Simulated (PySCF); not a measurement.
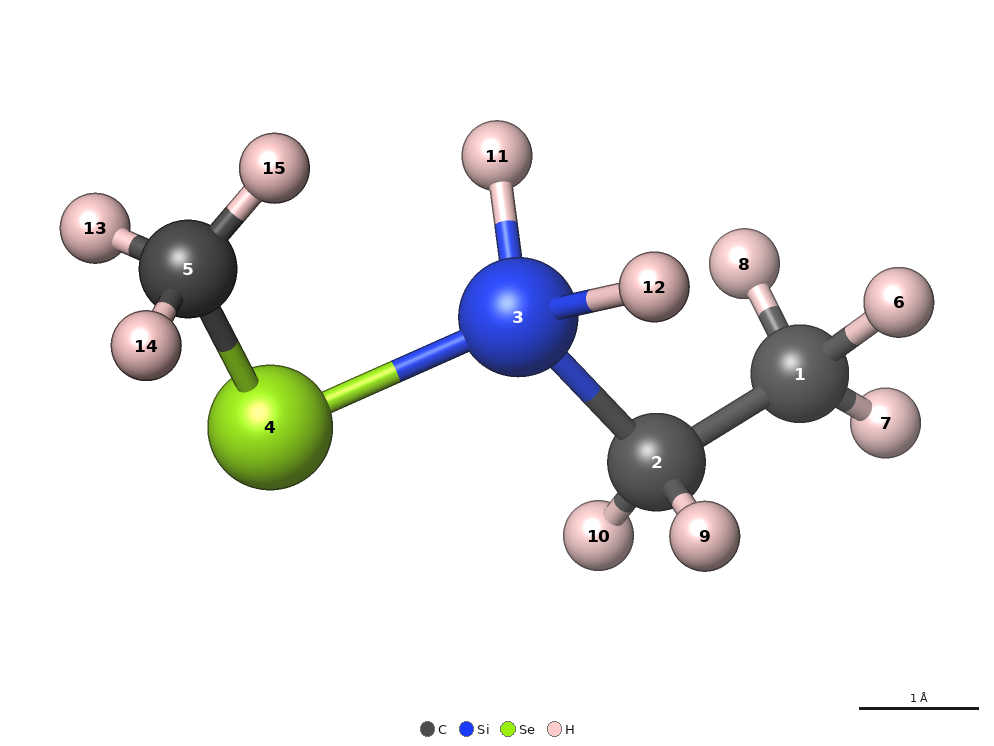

Orthographic view with a scale bar. Geometry: a frame of a GFN2-xTB molecular-dynamics simulation, not a minimum.

Give an XYZ file in the frame of the picture: x to the right, y up, z towards the viewer, origin at the mean of the atomic positions.

```xyz
15
C3H10SeSi
C    2.29  -0.29  -1.33
C    1.08  -1.04  -0.71
Si  -0.09   0.19   0.13
Se  -2.19  -0.74   0.35
C   -2.88   0.60   1.52
H    3.13   0.32  -0.60
H    3.02  -0.70  -2.04
H    1.82   0.64  -1.83
H    1.49  -1.66   0.15
H    0.59  -1.66  -1.44
H   -0.27   1.56  -0.45
H    1.06   0.45   1.33
H   -3.67   0.94   0.90
H   -3.24  -0.05   2.29
H   -2.15   1.45   1.73
```

Cost: the PBE0/pcSseg-1 NMR shielding run behind this (15 atoms in its input) took 46 s (wall time) on one thread (processor not recorded).
